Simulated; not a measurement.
# Predicting a coupling of 1 ML Co on Ta(001), 2 substrate layers from a short series in in-plane strain

How does one exchange coupling of 1 ML Co on Ta(001), 2 substrate layers follow strain? One row of the series is withheld as a test of the fit.

Main program and level: unnamed code; PBE; plane-wave spin-polarised DFT, collinear, PAW, exchange couplings from one run's states; PAW set soft_1.

In doubt: couplings from runs with rigid moments are approximate, which bears on exchange couplings and what follows from them.

### Step 1. The structure

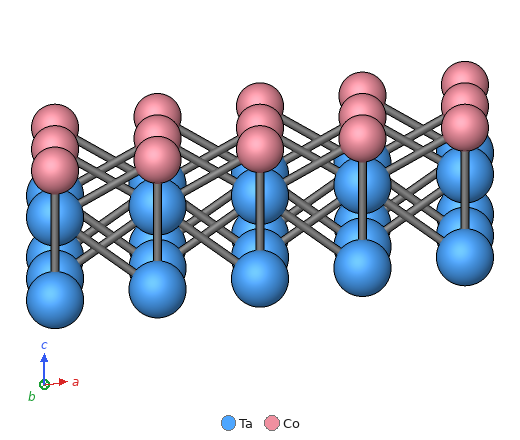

Start, viewed nearly edge on; tantalum blue, cobalt pink. 2×2×1 cells are drawn. Some periodic images of atoms are drawn too.

The cell holds 6 atoms: 4 Ta and 2 Co. Its edges and angles: a = 6.605 Å, b = 4.671 Å, c = 16.966 Å, α = 90.0°, β = 90.0°, γ = 45.0°. pseudomorphic film on a typed substrate lattice, hard-sphere layer spacings, unrelaxed, 14 A of vacuum. Vacuum lies along c.

### Step 2. The reference run

Contents of input.yaml:

```yaml
crystal:
  lattice:
    - [6.60512, 0.0, 0.0]
    - [3.30256, 3.30256, 0.0]
    - [0.0, 0.0, 16.966278]
  atoms:
    - { symbol: Ta, position: [0.0, 0.0, 0.412583] }
    - { symbol: Ta, position: [0.5, 0.0, 0.412583] }
    - { symbol: Ta, position: [0.0, 0.5, 0.50991] }
    - { symbol: Ta, position: [0.5, 0.5, 0.50991] }
    - { symbol: Co, position: [0.0, 0.0, 0.587417], spin: 1.3 }
    - { symbol: Co, position: [0.5, 0.0, 0.587417], spin: -1.3 }
magnetization:
  spin_polarized: true
kpoints:
  mp_grid: { grid: [6, 12, 1] }
  band_path:
    path:
      - [0.0, 0.0, 0.0]
      - [-0.5, -0.5, 0.0]
      - [0.0, -0.5, 0.0]
      - [0.0, 0.0, 0.0]
    npoints: 11
hamiltonian:
  xc: pbe
  pseudopotentials: { kind: paw, paw: { folder: soft_1 } }
scf:
  occupations: { method: fermi_dirac, width: 0.1 }
  lower_state_search: "off"
output:
  write_bands: true
  eigenstates:
    nscf_kmesh: { grid: [10, 20, 1] }
    top_band: c86
    exchange_couplings: { magnetic: [{ species: Co }], moments: rigid }
checkpoint:
  read: ground.run
```

The run is started by

```sh
$ dft run input.yaml --threads 4 --pin off --max-ram 8192MiB --backend cpu --events-out ev --progress --plain --runs-dir out
```

Numbers of over 12 decimals in the logs are rounded to 6 here.

What it wrote:

```text
[...]
k-point 0 ↑: bands = [... 39 lower, 1.0093, 1.5587, 1.8553, 1.9706, 2.2537, 2.2537, 2.3626, 2.3626, ... 7 higher]
  k-point 1 ↑: bands = [... 39 lower, 1.0292, 1.4471, 1.8040, 1.9464, 2.1864, 2.3143, 2.3654, 2.4188, ... 7 higher]
  k-point 2 ↑: bands = [... 39 lower, 1.0599, 1.2467, 1.7531, 1.9215, 1.9548, 2.2561, 2.3142, 2.7205, ... 7 higher]
  k-point 15 ↓: bands = [... 39 lower, 1.0173, 1.0349, 1.1501, 1.5302, 1.8925, 2.1553, 2.2293, 2.3258, ... 7 higher]
[key lines of the parts left out:]
SCF converged after 3 iterations
Magnetization: -0.0000 μB (43.0000 up, 43.0000 down)
Free energy (F): -49978.294871 eV
Fermi energy:    1.899581 eV
```

It took 4.1 min on 4 threads of Arm Neoverse V1, shared host; peak memory 2.2 GiB; 16 min of CPU time.

The state is antiferromagnetic, the couplings are taken by the formula for rigid moments, and E = −Σ J_ij e_i·e_j over ordered pairs of unit vectors. The series follows the Co–Co pairs at 3.30 Å that are the strongest in this run. The other runs scale the plane of the sheet and the atoms with it by 1 + ε, without relaxing, and converge the same order anew.

### Step 3. The series

| strain ε (%) | J (meV) | mean-field temperature (K) | largest moment (μB) | cheapest rotation on the mesh | gap |
| --- | --- | --- | --- | --- | --- |
| -4 | -3.318 | 128 | 1.05 | not negative | none |
| -2 | -4.459 | 162 | 1.18 | not negative | none |
| -1 | ? | ? | ? | ? | ? |
| 0 | -5.55 | 192 | 1.32 | not negative | none |
| +2 | -6.357 | 215 | 1.44 | not negative | none |
| +4 | -6.735 | 227 | 1.55 | not negative | none |

The cheapest rotation is the lowest energy of a small turn of the moments; a negative one marks a state that is not the lowest by its couplings. Wanted: J at strain ε = -1 %.

### Step 4. The fit

J is a net of several terms, and no law is assured; as a first guess try a power of the distance, |J| ∝ d^(−n), a straight line of ln|J| against ln(1 + ε): ln|J| = a + b ln(1 + ε), with n = −b.

| x = ln(1 + ε) | y = ln\|J\| | x − x̄ | y − ȳ | fit |
| --- | --- | --- | --- | --- |
| -0.04082 | 1.199 | -0.0404 | -0.434 | 1.274 |
| -0.02020 | 1.495 | -0.0198 | -0.138 | 1.457 |
| 0 | 1.714 | 4.0e-4 | 0.0808 | 1.637 |
| 0.01980 | 1.850 | 0.0202 | 0.217 | 1.812 |
| 0.03922 | 1.907 | 0.0396 | 0.274 | 1.985 |

With x̄ = -4.00e-4 and ȳ = 1.633, least squares gives b = Σ(x − x̄)(y − ȳ)/Σ(x − x̄)² = 8.875 and a = ȳ − b x̄ = 1.637. At x = -0.01005 the line gives y = 1.547, so J = -4.70 meV.

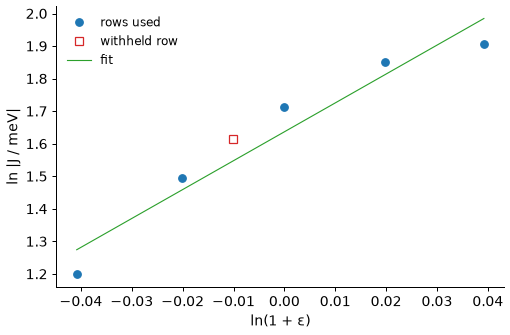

The straight-line fit, with the withheld run beside it.

### Step 5. Summary of results

```
J predicted by the fit                     : -4.70 meV
J of the withheld run                      : -5.03 meV
mean-field temperature of the withheld run : 178 K
largest moment of the withheld run         : 1.25 μB
its cheapest rotation and gap              : not negative, none
```

The fit predicts -4.70 meV, and the withheld run gave -5.03 meV: a miss of 6.5 %. The line holds the rows used within 9 % of J, so the simple law is only rough over this range. No exponent is read from so poor a fit. In 6 of the 6 runs the program gave no Tyablikov temperature (low dimensional). At constrained moments the reference run gives -5.94 meV for these pairs.

Caveats: Computed site moments are counted inside spheres whose size follows the cell. Couplings at rigid moments can miss size and sign. Atoms were strained with the cell and not relaxed. Temperatures are mean-field values for classical spins, which lie above the model's own transition. Against total energies, these couplings put the other orders at 23 meV («antiferro q=(0,1/2,0) +−», self-consistent 28) and 44 meV («ferro +», self-consistent 33) a magnetic atom above «antiferro q=(1/2,1/2,0) +−» (free energies at a smearing of 0.1 eV; pairs out to 6.6 Å, the last 1 Å of which moves the sums by up to 1.0e-4 meV; q in fractions of the reciprocal vectors of the smallest cell). The program's own search for lower states was off in the run that this rests on.

[Logs and program files are shortened in this print: banners, set-up blocks, solver, clock and traceback lines can be left out without a mark of their own.]

[Logs are printed without paths, hosts, clocks, repeated set-up lines and the standing remarks that a program may print on its own settings, such as how far it seeks lower states.]

[Hosts, paths, dates, database ids (printed as entryN), source tags and the programs' standing remarks are cut or masked in the printed files.]

[Where a cell is said to come from a database of computed structures, the database is the Materials Project.]
